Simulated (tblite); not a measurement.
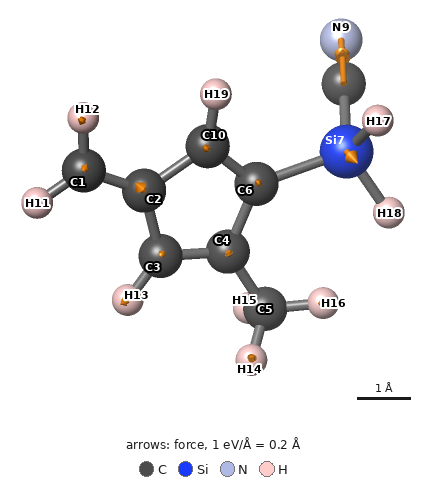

Starting geometry of C₈H₉NSi with the computed forces as orange arrows. A ball-and-stick model, seen at a tilt.

Theory: GFN2-xTB geometry optimisation, gas phase (tblite 0.8.0). 

### Is this structure relaxed? If not, where do the atoms go?

It isn't relaxed: the largest force vector, on a C atom, is 4.63 eV/Å. The final displacements have little in common with the starting forces (cosine between the two patterns 0.07). The energy falls by 39.8 kJ/mol in 177 geometry steps. The largest move after the best rigid fit is that of the N atom, 1.85 Å. Largest moves by element: N 1.85 Å, H 1.22 Å, C 1.06 Å, Si 0.21 Å. Some distances before and after: C–Si 1.804 → 1.872 Å, C–Si 1.836 → 1.870 Å, C–N 1.173 → 1.146 Å, C–H 1.113 → 1.087 Å. Bond angles that change, for instance: C–C–H 129.5° → 123.7°, C–Si–H 107.1° → 112.8°, C–Si–H 110.9° → 105.8°. Among other motions, torsion angles change about C–Si by about 50°, C–C by about 40°.

Timing: the GFN2-xTB geometry optimisation behind this (19 atoms in its input) took 2.7 s of wall time on one thread of Arm Neoverse N1, with a peak memory of 0.18 GiB. The host was shared, so the time is rough.
